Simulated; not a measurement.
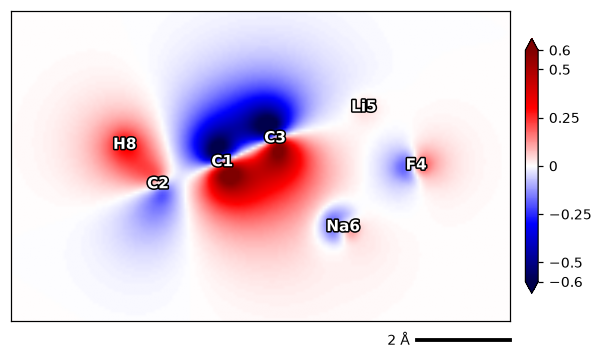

*C$_{3}$H$_{3}$FLiNa. The HOMO−1 on the plane of atoms C1, C3 and Na6 (values in Å⁻³ᐟ²; the overall sign is arbitrary).*

Geometry: PBE-D3(BJ)/def2-SVP.

All numbers below come from an electronic-structure code, isolated molecule in a Gaussian basis; Kohn-Sham density functional theory, functional PBE0.

Input file:

```
crystal:
  periodic: [false, false, false]
  atoms:
    - {symbol: C, position_ang: [-1.210239, 0.788680, 0.307098]}
    - {symbol: C, position_ang: [-0.981802, 1.937579, 1.188033]}
    - {symbol: C, position_ang: [-1.377639, -0.258776, -0.356242]}
    - {symbol: F, position_ang: [-2.165515, -1.407014, -3.125717]}
    - {symbol: Li, position_ang: [-1.694463, -1.857750, -1.572139]}
    - {symbol: Na, position_ang: [-2.040894, 0.560557, -2.528532]}
    - {symbol: H, position_ang: [-1.909644, 2.522450, 1.368887]}
    - {symbol: H, position_ang: [-0.609576, 1.608317, 2.182081]}
    - {symbol: H, position_ang: [-0.225479, 2.641829, 0.778692]}
basis:
  gaussian: {orbitals: def2-TZVPD}
hamiltonian: {xc: pbe0}
output: {forces: true, orbitals: {seedname: orbitals}}
```

Command:

```sh
dft run input.yaml --threads 2 --pin off --max-ram 4350MiB --events-out events.jsonl --progress --plain --runs-dir runs
```

Describe this orbital and give its energy.

Answer. By Hirshfeld shares it lies mainly on C3 (about 40 %) and C1 (about 40 %); π-bonding across C3–C1. Its energy is −6.55 eV.

Timing: the run behind this (9 atoms in its input) took 7.2 s (wall time) on 2 threads of Arm Neoverse V2. The host was shared with other jobs. The program was a development build.
